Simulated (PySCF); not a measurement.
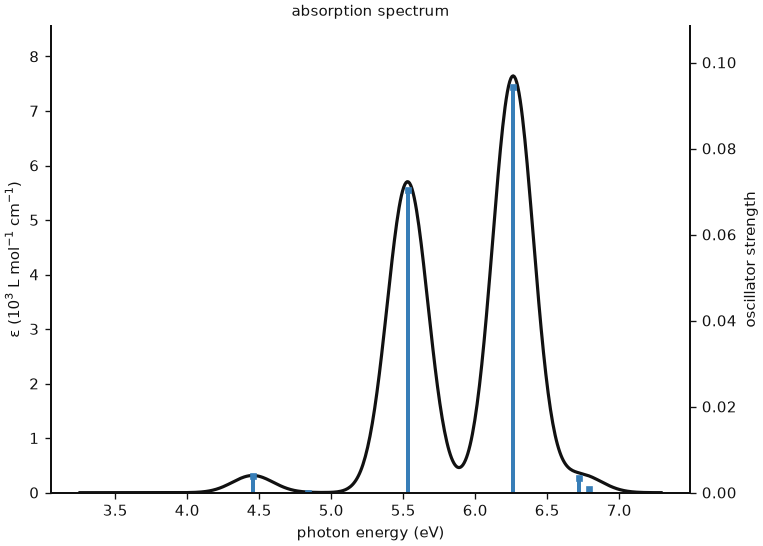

Computed absorption of C₅H₇NSi, SMILES [SiH3]c1ccccn1. Vertical TDDFT excitations, PBE0/def2-SVPD with PySCF 2.14.0, at a GFN2-xTB geometry (no frequency check), gas phase. Only the first 6 singlet excitations are included; each is broadened by a Gaussian of 1/e half-width 0.20 eV. Sticks give oscillator strengths (right axis).

**Which of the computed transitions is the brightest, and what character does the calculation give it?**

S4 at 6.26 eV (198 nm), f = 0.094, mainly HOMO−1 → LUMO+1 (55 %).

**Where is the lowest singlet, and is it bright?**

S1 lies at 4.46 eV (278 nm) with f = 0.004, mainly HOMO → LUMO (99 %); it is dark or nearly so.

**List the transitions behind the spectrum.**

| state | E (eV) | λ (nm) | f | main character |
| --- | --- | --- | --- | --- |
| S1 | 4.46 | 278 | 0.004 | HOMO → LUMO (99 %) |
| S2 | 4.84 | 256 | 0.000 | HOMO → LUMO+1 (99 %) |
| S3 | 5.53 | 224 | 0.070 | HOMO−1 → LUMO (70 %) |
| S4 | 6.26 | 198 | 0.094 | HOMO−1 → LUMO+1 (55 %) |
| S5 | 6.72 | 184 | 0.003 | HOMO → LUMO+2 (97 %) |
| S6 | 6.79 | 183 | 0.001 | HOMO−3 → LUMO (96 %) |

Caveats: the tight-binding geometry is rougher than a DFT one and adds to the error; core orbitals are frozen in the response.

Cost: the TDDFT PBE0/def2-SVPD run behind this (14 atoms in its input) needed 49 s on one thread of Arm Neoverse N1, with a peak memory of 0.83 GiB. The host was shared with other jobs, which can slow a run.
